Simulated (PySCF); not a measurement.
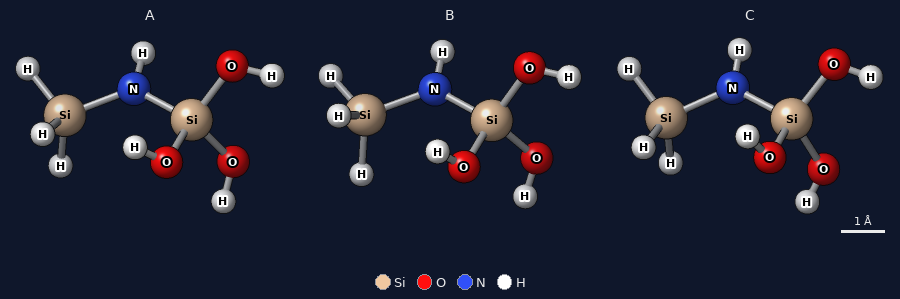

3 geometries from one relaxation of Si2NH7O3, in shuffled order. The picture is a ball-and-stick view, seen at a tilt.

The start comes from GFN2-xTB. Its atoms were then displaced at random by about 0.03 Å.

These are results of PBE0-D3(BJ)/def2-SVP geometry optimisation, gas phase (PySCF 2.14.0, density-fitted response routines), not measurements. 

> Put them in the order of the run, from the start to the converged end.

C, A, B. They are steps 0, 7, 18, at +19.8 kcal/mol, +0.43 kcal/mol relative to the last. The largest move after the best rigid fit is that of an H atom, 0.86 Å. Largest moves by element: H 0.86 Å, O 0.42 Å, Si 0.22 Å, N 0.20 Å. Some distances before and after: H–O 0.855 → 0.961 Å, O–Si 1.739 → 1.651 Å, H–O 0.908 → 0.962 Å, H–Si 1.545 → 1.495 Å. Among the angles between lasting bonds that change: O–Si–N 110.3° → 117.3°, Si–O–H 109.3° → 114.5°, O–Si–O 121.3° → 116.1°. Among other motions, groups turn about N–Si by about 25°, N–Si by about 20°. The energy falls by 19.8 kcal/mol in 18 geometry steps. Cost: 2.4 min on 1 thread of Intel(R) Xeon(R) Platinum 8259CL CPU @ 2.50GHz, with other jobs on the host.
